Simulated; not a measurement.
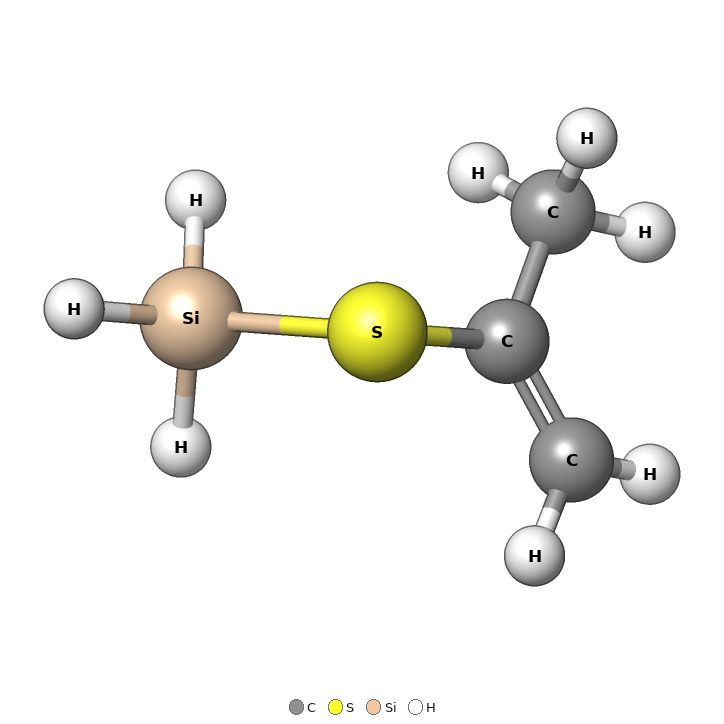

The picture shows the input geometry.

The calculation was set up as follows.

```yaml
crystal:
  periodic: [false, false, false]
  atoms:
    - {symbol: C, position_ang: [0.731700, 0.417500, 1.770000]}
    - {symbol: C, position_ang: [0.583100, -0.204100, 0.595900]}
    - {symbol: C, position_ang: [0.063700, -1.618700, 0.510700]}
    - {symbol: S, position_ang: [1.199400, 0.577800, -0.872900]}
    - {symbol: Si, position_ang: [-0.679100, 1.190800, -1.871400]}
    - {symbol: H, position_ang: [0.385400, 0.020600, 2.694900]}
    - {symbol: H, position_ang: [1.096700, 1.478200, 1.816000]}
    - {symbol: H, position_ang: [-0.085400, -2.007600, 1.512000]}
    - {symbol: H, position_ang: [-0.817900, -1.671300, -0.025100]}
    - {symbol: H, position_ang: [0.855100, -2.267000, 0.092100]}
    - {symbol: H, position_ang: [-1.412900, 2.162100, -0.963400]}
    - {symbol: H, position_ang: [-0.314500, 1.851900, -3.127600]}
    - {symbol: H, position_ang: [-1.584900, 0.035100, -2.116500]}
basis:
  gaussian: {orbitals: def2-SVP}
hamiltonian: {xc: pbe, dispersion: d4}
relax: {f_tol: 0.03, max_steps: 200}
```

Command:

```sh
dft run in.yaml --threads 4 --pin off --events-out ev --progress --plain --max-ram 10444MiB
```

What the program printed (its end):

```
1339 factors; their error is unknown
mean field -21932.70533707 eV, -806.0120546156 hartree, gradient 2.6e-5 eV, S^2 0.000000; 1 other end points of the search recorded, 0 dependent functions left out
the calculation of the forces begins
reference -21932.70537424 eV, -806.0120559815 hartree; 28, 28 occupied and 90, 90 virtual orbitals, 1339 factors
Total energy: -21933.03232946 eV, -806.0240713644 hartree
Atom 0 at     0.717178     0.485055     1.781826 Å, force    -0.005003    -0.005103     0.004553 eV/Å
Atom 1 at     0.602873    -0.190634     0.621617 Å, force     0.003879    -0.001360    -0.007253 eV/Å
Atom 2 at     0.084579    -1.594791     0.489603 Å, force    -0.021128    -0.004883     0.014871 eV/Å
Atom 3 at     1.211437     0.582046    -0.905051 Å, force    -0.018090    -0.012963     0.010888 eV/Å
Atom 4 at    -0.674956     1.155074    -1.788728 Å, force     0.009132     0.013533    -0.006849 eV/Å
Atom 5 at     0.417796     0.017003     2.734834 Å, force     0.003889    -0.000818    -0.023034 eV/Å
Atom 6 at     1.114171     1.510037     1.810696 Å, force     0.001310     0.009910     0.008139 eV/Å
Atom 7 at    -0.225844    -1.998901     1.474028 Å, force    -0.000726     0.000128    -0.014288 eV/Å
Atom 8 at    -0.787440    -1.641600    -0.197723 Å, force     0.026380     0.000398     0.013225 eV/Å
Atom 9 at     0.860977    -2.260458     0.058312 Å, force    -0.000938     0.002853    -0.001107 eV/Å
Atom 10 at    -1.407844     2.154273    -0.935170 Å, force     0.005415     0.000574     0.000292 eV/Å
Atom 11 at    -0.310597     1.773291    -3.108693 Å, force    -0.010315     0.000170    -0.002852 eV/Å
Atom 12 at    -1.581931    -0.025094    -2.020851 Å, force     0.006195    -0.002438     0.003414 eV/Å
Dipole moment:    -0.202197    -0.133361     0.150529 e Å
```

The run behind this (13 atoms in its input) needed 13 s of wall time on 4 threads of Arm Neoverse V1. The host was shared, and the program was a development build.
